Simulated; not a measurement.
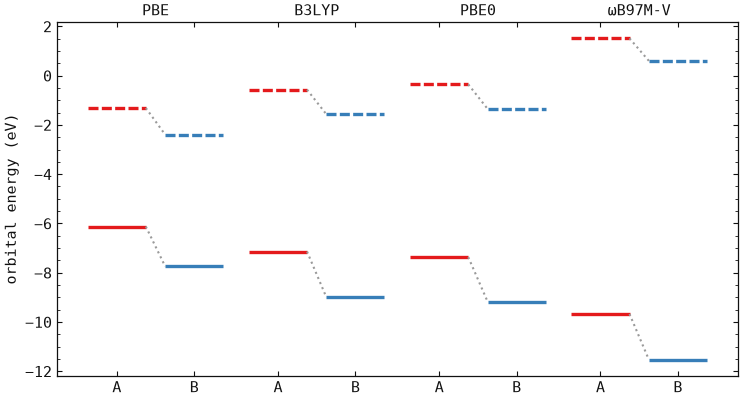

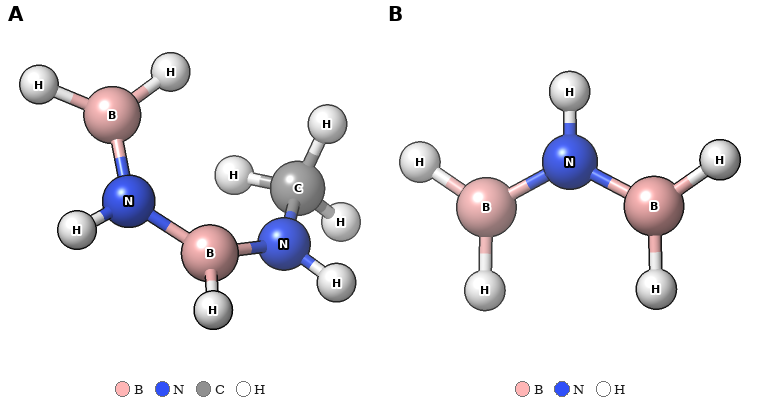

One change: A, CH₈B₂N₂ (SMILES BNBNC), becomes B, B₂NH₅ (SMILES BNB). CH₄N (bound through N) on B is replaced by H. HOMO (solid) and LUMO (dashed) computed in def2-TZVPP at PBE0-D4/def2-TZVP geometries, both minima by their frequencies, gas phase. Empty levels above zero depend strongly on the basis.

### What does the change do to HOMO and LUMO?

PBE: the HOMO falls by 1.62 eV, the LUMO falls by 1.08 eV, and the separation goes from 4.81 to 5.35 eV. B3LYP: the HOMO falls by 1.86 eV, the LUMO falls by 1.00 eV, and the separation goes from 6.57 to 7.43 eV. PBE0: the HOMO falls by 1.81 eV, the LUMO falls by 1.00 eV, and the separation goes from 7.01 to 7.83 eV. ωB97M-V: the HOMO falls by 1.85 eV, the LUMO falls by 0.91 eV, and the separation goes from 11.19 to 12.13 eV.

### Do the functionals agree on the effect?

They agree on the direction for both levels; the HOMO shift lies between −1.86 and −1.62 eV and the LUMO shift between −1.08 and −0.91 eV, while the separations themselves differ by up to 6.8 eV between functionals.

Note: one conformer of each flexible molecule.
